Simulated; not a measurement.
**Two runs on CuWS₂**

System: CuWS₂ (slab, 4 atoms in the cell).
Method of run A: DFT PBE+D3(BJ), scalar-relativistic, plane waves, PAW, PAW set soft_1, spin-polarised.

Text and figures count atoms from 1; the logs count them from 0 in places.

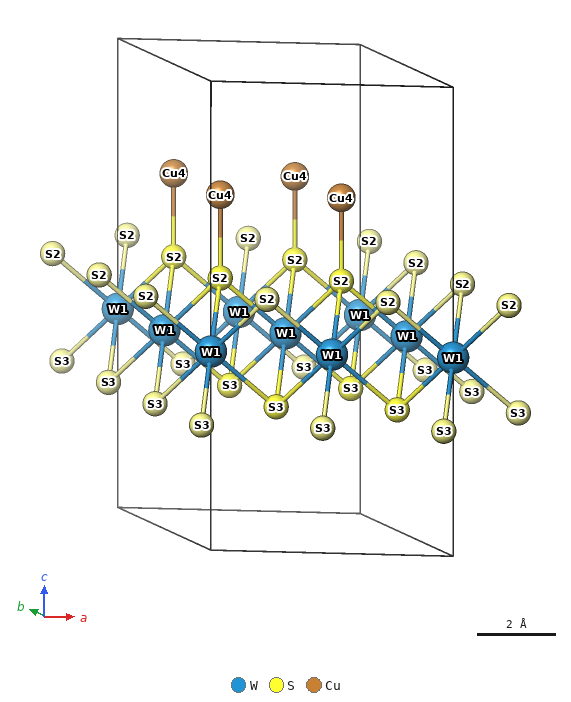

The structure (ball-and-stick view of the 2 × 2 repeat of the cell, with the vacuum cut short, seen slightly off an axis; neighbours outside the cell are drawn fainter; atoms are numbered from 1 in the order of the input).

The input, run A:
```yaml
crystal:
  lattice:
    - [3.1686763787, 0.0, 0.0]
    - [-1.5843381894, 2.7441542403, 0.0]
    - [0.0, 0.0, 20.2857336998]
  atoms:
    - { symbol: W, position: [0.0, 0.0, 0.27570444] }
    - { symbol: S, position: [0.3333333333, 0.6666666667, 0.3542259701] }
    - { symbol: S, position: [0.6666666667, 0.3333333333, 0.1971829099] }
    - { symbol: Cu, position: [0.3333333333, 0.6666666667, 0.4626765706], spin: 1.0 }
basis:
  ecutwfc: 420
kpoints:
  mp_grid: { grid: [9, 9, 1] }
hamiltonian:
  xc: pbe
  pseudopotentials: { kind: paw, paw: { folder: soft_1 } }
  dispersion: d3bj
scf:
  occupations: { method: gaussian, width: 0.1 }
output:
  forces: true
  eigenvalues: true
  populations: true
magnetization:
  spin_polarized: true
efield:
  axis: 3
  dipole_correction: true
  ramp_width: 0.04
```

Command:
```bash
dft run input.yaml --threads 1 --pin off --max-ram 3072MiB --backend cpu --events-out ev --progress --plain --runs-dir out
```

Hardware: 1 thread of Arm Neoverse V2, 24 GiB of memory available, shared host.

Output, shortened to warnings, some set-up lines, iterations and results (run A):
```
WARN: the starting moments were not kept: the SCF closed with an absolute magnetisation of 8.2e-6 μB, where they sum to 1 μB in size (1 site). That is at most 0.1 of that sum. Measured as dr2_m measures the in/out step, that magnetisation stands 5.8e-12 eV from none, at or under the dr2_threshold of 1.0e-7 eV: it is no larger than a step whose dr2_m would equal this threshold. The system may hold …
Basis set: ecut = 420 eV, 3427 PW (Γ), exchange–correlation on 48×48×288 points (8 copies of the dense FFT grid, shifted against one another)
Symmetry: 6 space group operations
k-points: 12 of 81 (time reversal used)
Initial density: superposition of atomic densities (neutral atoms: chi_scale 0, normalization atom)
[...]
SCF iter   1: F=—  HF=-18818.804277 eV  |F-HF|=—  |Δ(HF+E_count)|=         —  Δρ=9.58e-2 (↑6.63e-2 ↓9.58e-2)  dr2=9.45e1  dr2_m=3.79e-1  M=1.334 μB ∫|m|=1.404 μB  β_m=1.00  …
SCF iter   2: F=—  HF=-18817.632604 eV  |F-HF|=—  |Δ(HF+E_count)|=    1.17e0  Δρ=6.66e-2 (↑6.66e-2 ↓5.31e-2)  dr2=6.27e1  dr2_m=8.51e-2  M=1.090 μB ∫|m|=1.225 μB  β_m=0.30  …
SCF iter   3: F=—  HF=-18816.029605 eV  |F-HF|=—  |Δ(HF+E_count)|=    1.60e0  Δρ=4.77e-2 (↑4.77e-2 ↓4.04e-2)  dr2=3.22e0  dr2_m=2.77e0  M=0.095 μB ∫|m|=0.397 μB  β_m=0.30  …
SCF iter   4: F=—  HF=-18816.169279 eV  |F-HF|=—  |Δ(HF+E_count)|=   1.40e-1  Δρ=3.67e-2 (↑3.67e-2 ↓3.27e-2)  dr2=6.65e-1  dr2_m=1.77e0  M=0.045 μB ∫|m|=0.255 μB  β_m=0.30  …
SCF iter   5: F=—  HF=-18816.513633 eV  |F-HF|=—  |Δ(HF+E_count)|=   3.44e-1  Δρ=2.69e-2 (↑2.51e-2 ↓2.69e-2)  dr2=5.00e-2  dr2_m=1.06e0  M=0.012 μB ∫|m|=0.176 μB  β_m=0.30  …
[... 9 lines ...]
SCF iter  15: F=—  HF=-18816.778590 eV  |F-HF|=—  |Δ(HF+E_count)|=   2.00e-7  Δρ=2.19e-6 (↑2.19e-6 ↓2.00e-6)  dr2=1.98e-8  dr2_m=6.44e-9  M=-0.000 μB ∫|m|=0.000 μB  β_m=0.70  …
SCF iter  16: F=—  HF=-18816.778590 eV  |F-HF|=—  |Δ(HF+E_count)|=   2.13e-8  Δρ=7.16e-7 (↑7.16e-7 ↓6.63e-7)  dr2=3.75e-9  dr2_m=6.17e-10  M=-0.000 μB ∫|m|=0.000 μB  β_m=0.72 …
SCF iter  17: F=—  HF=-18816.778590 eV  |F-HF|=—  |Δ(HF+E_count)|=  8.33e-10  Δρ=3.07e-7 (↑2.88e-7 ↓3.07e-7)  dr2=3.04e-10  dr2_m=1.26e-10  M=-0.000 μB ∫|m|=0.000 μB  …
SCF iter  18: F=-18816.778590 eV  HF=-18816.778590 eV  |F-HF|=2.91e-11  |Δ(HF+E_count)|=  3.75e-10  Δρ=1.24e-7 (↑9.62e-8 ↓1.24e-7)  dr2=6.49e-11  dr2_m=1.24e-11  M=-0.000 μB …
SCF 1 converged in 18 iterations: F = -18816.778590 eV  dr2 = 6.49e-11
WARN: the starting moments were not kept: the SCF closed with an absolute magnetisation of 8.2e-6 μB, where they sum to 1 μB in size (1 site). That is at most 0.1 of that sum. Measured as dr2_m measures the in/out step, that magnetisation stands 5.8e-12 eV from none, at or under the dr2_threshold …
SCF converged after 18 iterations
Magnetization: -0.0000 μB (22.5000 up, 22.5000 down)
Absolute magnetization: 0.0000 μB (∫|ρ↑−ρ↓|, with the PAW one-centre terms)
Spin contamination: 0.0000 ħ² per cell (⟨S²⟩ above its minimum at these occupations)
Per-site moments (μB) at R_I (Å): [(-2.6599498601551495e-6, 1.0006047338824995), (2.7437646732807925e-7, 0.9075000005471389), (5.844556306765432e-7, 1.0006047338824995), (-1.1453476293968055e-7, 0.9075000005471389)]
Free energy (F): -18816.778590 eV
Harris-Foulkes:  -18816.778590 eV  (|F-HF|=2.91e-11)
Internal energy: -18816.774474 eV  (E = F + TS)
E sigma→0 (E₀):  -18816.776532 eV
Entropy (-TS):   -0.004116 eV (-1.029 meV/atom)
Fermi energy:    1.621100 eV
Dipole field:    D = 0.012542 V/Å  (p = 0.012226 e·Å, saw-weighted, corrected)
Work function:   Φ+ = 4.8243 eV   Φ− = 5.0788 eV
Levels:          The Fermi level and band energies are counted from a zero that moves with the ramp; work functions are not
[...]
```

The input of run B differs as follows (lines with − go, lines with + come):
```diff
-    - { symbol: Cu, position: [0.3333333333, 0.6666666667, 0.4626765706], spin: 1.0 }
+    - { symbol: Cu, position: [0.6666666667, 0.8333333333, 0.4626765706], spin: 1.0 }
```

Predict how the results change.

With the same functional and potentials, run B lies 25.6 meV per atom higher. The largest force goes from 0.101 to 0.530 eV/Å. The number of SCF iterations is the same. The irreducible k-points go from 12 to 25. On the same kind of shared host run B took about 1.9 times as long.

Output, shortened to warnings, some set-up lines, iterations and results (run B):
```
WARN: the starting moments were not kept: the SCF closed with an absolute magnetisation of 4.7e-6 μB, where they sum to 1 μB in size (1 site). That is at most 0.1 of that sum. Measured as dr2_m measures the in/out step, that magnetisation stands 1.6e-12 eV from none, at or under the dr2_threshold of 1.0e-7 eV: it is no larger than a step whose dr2_m would equal this threshold. The system may hold …
Basis set: ecut = 420 eV, 3427 PW (Γ), exchange–correlation on 48×48×288 points (8 copies of the dense FFT grid, shifted against one another)
Symmetry: 2 space group operations
k-points: 25 of 81 (time reversal used)
Initial density: superposition of atomic densities (neutral atoms: chi_scale 0, normalization atom)
[...]
SCF iter   1: F=—  HF=-18818.568504 eV  |F-HF|=—  |Δ(HF+E_count)|=         —  Δρ=1.04e-1 (↑6.12e-2 ↓1.04e-1)  dr2=9.95e1  dr2_m=7.76e-1  M=1.543 μB ∫|m|=1.593 μB  β_m=1.00  …
SCF iter   2: F=—  HF=-18817.272557 eV  |F-HF|=—  |Δ(HF+E_count)|=    1.30e0  Δρ=6.99e-2 (↑6.99e-2 ↓5.42e-2)  dr2=6.38e1  dr2_m=1.31e-1  M=1.310 μB ∫|m|=1.400 μB  β_m=0.30  …
SCF iter   3: F=—  HF=-18815.699143 eV  |F-HF|=—  |Δ(HF+E_count)|=    1.57e0  Δρ=5.25e-2 (↑5.25e-2 ↓4.77e-2)  dr2=2.27e0  dr2_m=3.67e0  M=0.095 μB ∫|m|=0.387 μB  β_m=0.30  …
SCF iter   4: F=—  HF=-18815.986233 eV  |F-HF|=—  |Δ(HF+E_count)|=   2.87e-1  Δρ=4.08e-2 (↑4.08e-2 ↓3.62e-2)  dr2=5.83e-1  dr2_m=2.21e0  M=0.055 μB ∫|m|=0.264 μB  β_m=0.30  …
SCF iter   5: F=—  HF=-18816.342263 eV  |F-HF|=—  |Δ(HF+E_count)|=   3.56e-1  Δρ=3.00e-2 (↑2.80e-2 ↓3.00e-2)  dr2=4.08e-2  dr2_m=1.32e0  M=0.020 μB ∫|m|=0.178 μB  β_m=0.30  …
[... 9 lines ...]
SCF iter  15: F=—  HF=-18816.676070 eV  |F-HF|=—  |Δ(HF+E_count)|=   1.06e-7  Δρ=2.48e-6 (↑2.48e-6 ↓2.24e-6)  dr2=1.51e-8  dr2_m=8.16e-9  M=0.000 μB ∫|m|=0.000 μB  β_m=0.68  …
SCF iter  16: F=—  HF=-18816.676070 eV  |F-HF|=—  |Δ(HF+E_count)|=   2.19e-8  Δρ=9.26e-7 (↑9.26e-7 ↓5.74e-7)  dr2=2.50e-9  dr2_m=7.20e-10  M=0.000 μB ∫|m|=0.000 μB  β_m=0.62  …
SCF iter  17: F=—  HF=-18816.676070 eV  |F-HF|=—  |Δ(HF+E_count)|=   1.69e-9  Δρ=2.21e-7 (↑1.77e-7 ↓2.21e-7)  dr2=5.52e-11  dr2_m=5.32e-11  M=0.000 μB ∫|m|=0.000 μB  β_m=0.70 …
SCF iter  18: F=-18816.676070 eV  HF=-18816.676070 eV  |F-HF|=2.91e-11  |Δ(HF+E_count)|=  9.46e-11  Δρ=7.38e-8 (↑5.78e-8 ↓7.38e-8)  dr2=1.23e-11  dr2_m=6.01e-12  M=0.000 μB …
SCF 1 converged in 18 iterations: F = -18816.676070 eV  dr2 = 1.23e-11
WARN: the starting moments were not kept: the SCF closed with an absolute magnetisation of 4.7e-6 μB, where they sum to 1 μB in size (1 site). That is at most 0.1 of that sum. Measured as dr2_m measures the in/out step, that magnetisation stands 1.6e-12 eV from none, at or under the dr2_threshold …
SCF converged after 18 iterations
Magnetization: 0.0000 μB (22.5000 up, 22.5000 down)
Absolute magnetization: 0.0000 μB (∫|ρ↑−ρ↓|, with the PAW one-centre terms)
Spin contamination: 0.0000 ħ² per cell (⟨S²⟩ above its minimum at these occupations)
Per-site moments (μB) at R_I (Å): [(-8.104312445839494e-8, 1.0006047338698452), (7.596045904649806e-7, 0.9828161298470234), (6.560799250788624e-7, 1.0006047338698452), (1.8623323504064342e-7, 0.9828161298470234)]
Free energy (F): -18816.676070 eV
Harris-Foulkes:  -18816.676070 eV  (|F-HF|=2.91e-11)
Internal energy: -18816.671959 eV  (E = F + TS)
E sigma→0 (E₀):  -18816.674014 eV
Entropy (-TS):   -0.004111 eV (-1.028 meV/atom)
Fermi energy:    1.610288 eV
Dipole field:    D = 0.011936 V/Å  (p = 0.011635 e·Å, saw-weighted, corrected)
Work function:   Φ+ = 4.8363 eV   Φ− = 5.0784 eV
Levels:          The Fermi level and band energies are counted from a zero that moves with the ramp; work functions are not
[...]
```

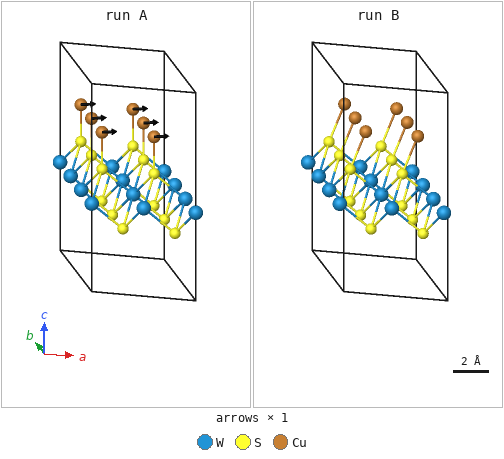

The two input geometries at one scale (ball-and-stick view of the 2 × 3 repeat of the cell, with the vacuum cut short, seen slightly off an axis). The black arrows on the first give the shifts of the atoms relative to the cell, at true length. The Cu atom moves most: 0.91 Å. S and W stay in place. The lattice vectors keep their values. Among the contacts that change: Cu–S 2.200 → 2.383 Å.

The two runs side by side:

```csv
quantity,run A,run B
outcome,converged,converged
free energy per atom (eV),−4704.1946,−4704.1690
"energy per atom, smearing taken to zero (eV)",−4704.1941,−4704.1685
gap on the mesh (eV),0.00,0.00
net moment of the cell (μB),0.00,0.00
absolute moment of the cell (μB),0.00,0.00
work function (eV),4.82,4.84
largest force (eV/Å),0.101,0.530
SCF iterations,18,18
irreducible k-points,12,25
plane waves at Γ,3427,3427
wall time (shared host),20 s,37 s
```

For both runs: Warnings: some starting moments were not kept. Spin–orbit coupling is left out, which matters for W.
